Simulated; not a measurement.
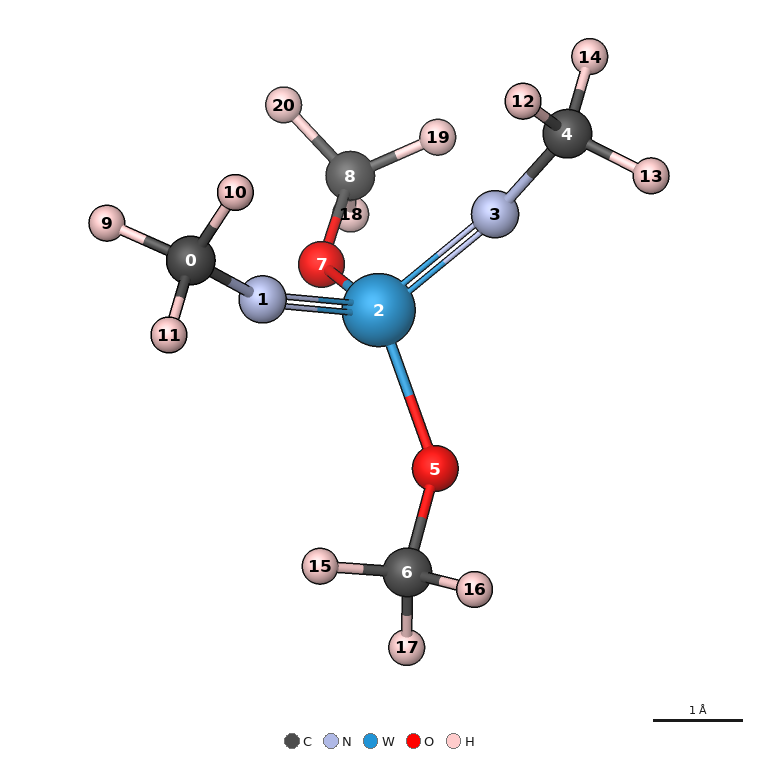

The picture shows the input geometry. Atoms are numbered from 0, in the order of the input.

The calculation was set up as follows.

```yaml
crystal:
  periodic: [false, false, false]
  atoms:
    - {symbol: C, position_ang: [0.583228, 2.163277, -1.784567]}
    - {symbol: N, position_ang: [0.065563, 1.369326, -0.731704]}
    - {symbol: W, position_ang: [-0.287940, 0.001499, 0.308239]}
    - {symbol: N, position_ang: [0.719915, -1.367485, -0.124570]}
    - {symbol: C, position_ang: [1.728068, -2.164205, -0.720873]}
    - {symbol: O, position_ang: [0.084534, 0.503970, 2.095670]}
    - {symbol: C, position_ang: [0.567228, 1.655569, 2.728351]}
    - {symbol: O, position_ang: [-2.100001, -0.498766, 0.078346]}
    - {symbol: C, position_ang: [-2.768228, -1.655254, -0.341084]}
    - {symbol: H, position_ang: [-0.215528, 2.481146, -2.464416]}
    - {symbol: H, position_ang: [1.335118, 1.623610, -2.372049]}
    - {symbol: H, position_ang: [1.055903, 3.068295, -1.386830]}
    - {symbol: H, position_ang: [2.252604, -1.628679, -1.520772]}
    - {symbol: H, position_ang: [2.470378, -2.477331, 0.022243]}
    - {symbol: H, position_ang: [1.294135, -3.072016, -1.154824]}
    - {symbol: H, position_ang: [0.490988, 2.533939, 2.078868]}
    - {symbol: H, position_ang: [1.615681, 1.516937, 3.012461]}
    - {symbol: H, position_ang: [-0.015592, 1.837013, 3.636468]}
    - {symbol: H, position_ang: [-3.624648, -1.833116, 0.316344]}
    - {symbol: H, position_ang: [-2.113009, -2.532202, -0.311762]}
    - {symbol: H, position_ang: [-3.138396, -1.525538, -1.363531]}
basis:
  gaussian: {orbitals: def2-SVP}
hamiltonian: {xc: {name: PBE}, dispersion: d3bj}
md: {timestep: 0.5 fs, n_steps: 20, ensemble: nvt_nose_hoover, temperature: 300, initial_velocities: maxwell_boltzmann, seed: 40}
```

It was started with:

```sh
dft run in.yaml --threads 4 --pin off --events-out ev --progress --plain --max-ram 46080MiB --backend cuda --devices 0, --max-vram 37GiB
```

What the program printed (its end):

```
mean field -13225.22332045 eV, -486.0179926483 hartree, gradient 2.2e-5 eV, S^2 0.000000; 1 other end points of the search recorded, 0 dependent functions left out
the calculation of the forces begins
reference -13225.22338619 eV, -486.0179950640 hartree; 40, 40 occupied and 164, 164 virtual orbitals, 2265 factors
md step    20: t =    10.00 fs  T =   174.3 K  F+E_penalty+E_count = -13225.72479254 eV  E_kin = 0.428003 eV  conserved = -13225.29787594 eV  (38 SCF iters, 7 dispersion substeps)
Total energy: -13225.72485828 eV, -486.0364238234 hartree
Atom 0 at     0.544759     2.126185    -1.779551 Å, force     2.555747     1.230985     1.425630 eV/Å
Atom 1 at     0.094660     1.410244    -0.673237 Å, force    -0.758420    -0.003064    -0.429732 eV/Å
Atom 2 at    -0.280929    -0.000097     0.303861 Å, force    -0.884570     0.334617     1.250097 eV/Å
Atom 3 at     0.709360    -1.360364    -0.168823 Å, force    -0.749180     0.113039    -0.072907 eV/Å
Atom 4 at     1.690993    -2.157447    -0.711742 Å, force     0.201658    -1.727253    -0.350704 eV/Å
Atom 5 at     0.103770     0.475734     2.109892 Å, force     0.198333    -0.660004    -0.027481 eV/Å
Atom 6 at     0.507990     1.657751     2.699286 Å, force    -0.204067     0.913076     0.007233 eV/Å
Atom 7 at    -2.100217    -0.499096     0.084636 Å, force     0.172256     0.944743     0.122231 eV/Å
Atom 8 at    -2.759416    -1.630963    -0.317560 Å, force    -0.832781    -0.508236     0.209376 eV/Å
Atom 9 at    -0.151500     2.491511    -2.490053 Å, force    -1.645669     0.248772    -1.109904 eV/Å
Atom 10 at     1.358764     1.600596    -2.290866 Å, force     0.315494    -0.352621    -0.544487 eV/Å
Atom 11 at     1.052557     3.061536    -1.381677 Å, force    -0.199652    -0.265186    -0.334633 eV/Å
Atom 12 at     2.241046    -1.682986    -1.531140 Å, force     0.387400     0.212863    -0.450866 eV/Å
Atom 13 at     2.368926    -2.395693     0.112196 Å, force     0.855154    -0.411843     0.169248 eV/Å
Atom 14 at     1.282127    -3.153911    -1.094950 Å, force     0.252766     0.698846     0.209476 eV/Å
Atom 15 at     0.408156     2.525106     2.025390 Å, force    -0.075688     0.267383    -0.416556 eV/Å
Atom 16 at     1.557792     1.678317     3.027202 Å, force     0.401586    -0.396300     0.267920 eV/Å
Atom 17 at    -0.155741     1.883675     3.542888 Å, force    -0.114077     0.020206     0.619030 eV/Å
Atom 18 at    -3.594722    -1.854505     0.372429 Å, force    -0.267209     0.030683     0.141020 eV/Å
Atom 19 at    -2.115619    -2.503786    -0.303235 Å, force     0.619117    -0.835384    -0.082924 eV/Å
Atom 20 at    -3.181257    -1.534868    -1.323081 Å, force    -0.228197     0.144680    -0.601066 eV/Å
Dipole moment:     0.146735    -0.035223    -0.211786 e Å
```

The calculation finished and met its thresholds.

Cost: the run behind this (21 atoms in its input) needed 28 s of wall time on one NVIDIA H100 GPU, with 4 threads of AMD EPYC 7R13. The host and GPU were shared with other jobs. The program was a development build.
